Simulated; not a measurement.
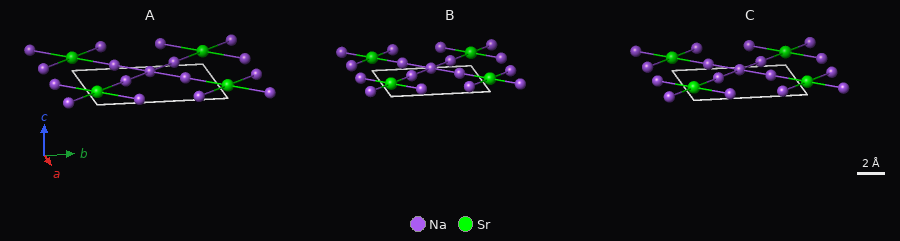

3 geometries from one relaxation of a free-standing layer of Na₅Sr (a generated structure, set up in P4/mmm) (coarse preliminary run), in shuffled order. Style: ball-and-stick. Shown: the cell of the calculation, outlined in the plane, without the vacuum, slightly off an axis.

These are results of DFT PBE, scalar-relativistic, plane waves, PAW, not measurements. Set-up: plane-wave cutoff 420 eV; k-point mesh 2 × 2 × 1; occupations gaussian; smearing width 0.1 eV; no spin polarisation; cell and atoms relaxed; force threshold 0.04 eV/Å; at most 70 steps.

**Put them in the order of the run, from the start to the converged end.**

B, C, A. They are steps 0, 3, 9, at +654 meV per atom, +166 meV per atom relative to the last. The largest moves, 0.20 Å, are those of Na atoms. Sr stays in place. In the plane the drawn cell goes a 7.498 → 9.902 Å (+32.1 %), b 7.498 → 9.902 Å (+32.1 %). Near-neighbour distances that change, for instance: Na–Sr 2.732 → 3.803 Å, Na–Na 2.570 → 3.198 Å. The energy falls by 654 meV per atom in 7 accepted moves (9 points after the start). Largest force component: 0.48 eV/Å at the start, 0.0092 eV/Å at the end. At 2 points the geometry stayed and the basis and grid were re-selected for the new cell (energy shift of 47.6 meV per atom at most each time). The program noted that it reset the height of the cell.

Limits of the set-up: the k-point mesh is coarse for a cell with partly filled bands; an odd number of electrons was run without spin polarisation, which fails if the electron would localise.

The PBE cell relaxation behind this (6 atoms in its input) took 4.4 min of wall time on one thread of Arm Neoverse N1, with a peak memory of 1.5 GiB. Command: `dft run input.yaml --threads 1 --pin off --max-ram 2560MiB --backend cpu --events-out ev --progress --plain --runs-dir out`. The host was shared, and the program was a development build.
